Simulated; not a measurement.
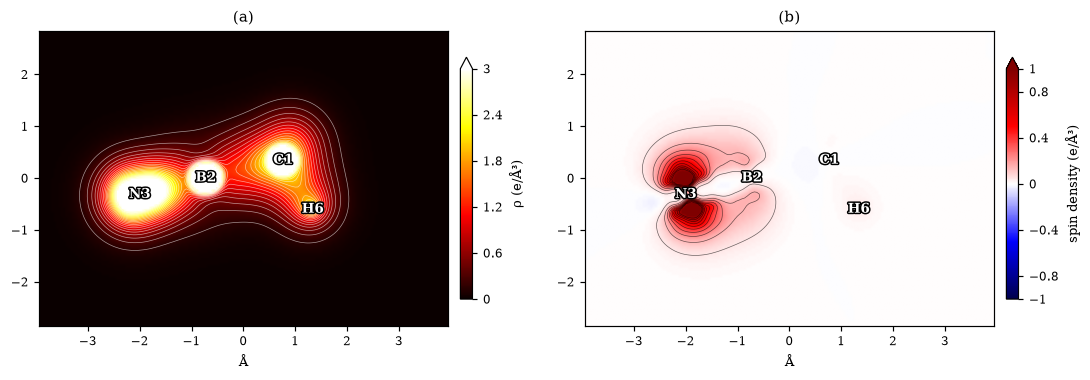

Figure. CH3BN (doublet). (a) electron density; (b) spin density on the plane of atoms B2, C1 and H6.

These are results of UKS PBE0-D4/def2-SVP, not measurements.

```yaml
atoms:
  - { symbol: C, position_ang: [-0.1612, 0.1509, -0.1818] }
  - { symbol: B, position_ang: [0.7847, -0.7431, 0.6186] }
  - { symbol: N, position_ang: [1.5929, -1.5308, 1.2897] }
  - { symbol: H, position_ang: [-1.0145, 0.4905, 0.4245] }
  - { symbol: H, position_ang: [0.3615, 1.0219, -0.6055] }
  - { symbol: H, position_ang: [-0.5622, -0.4397, -1.0232] }
```

Read the bonding off the picture.

The plane passes through C, B, N and H nuclei. B–N (1.31 Å): ρ is about 2.4 e/Å³ halfway. C–B (1.53 Å): ρ at the midpoint is about 1.5 e/Å³. C–H (1.10 Å): the density is about 1.8 e/Å³ at the midpoint. The unpaired spin (1 electron) lies mostly on N3 (about 0.7) and B2 (about 0.2), in electrons by Hirshfeld's partition.

The PBE0-D4/def2-SVP relaxation behind this (6 atoms in its input) took 61 s of wall time on one thread of Intel Xeon at 2.7 GHz, with a peak memory of 0.15 GiB. The host was shared, and the program was a development build.
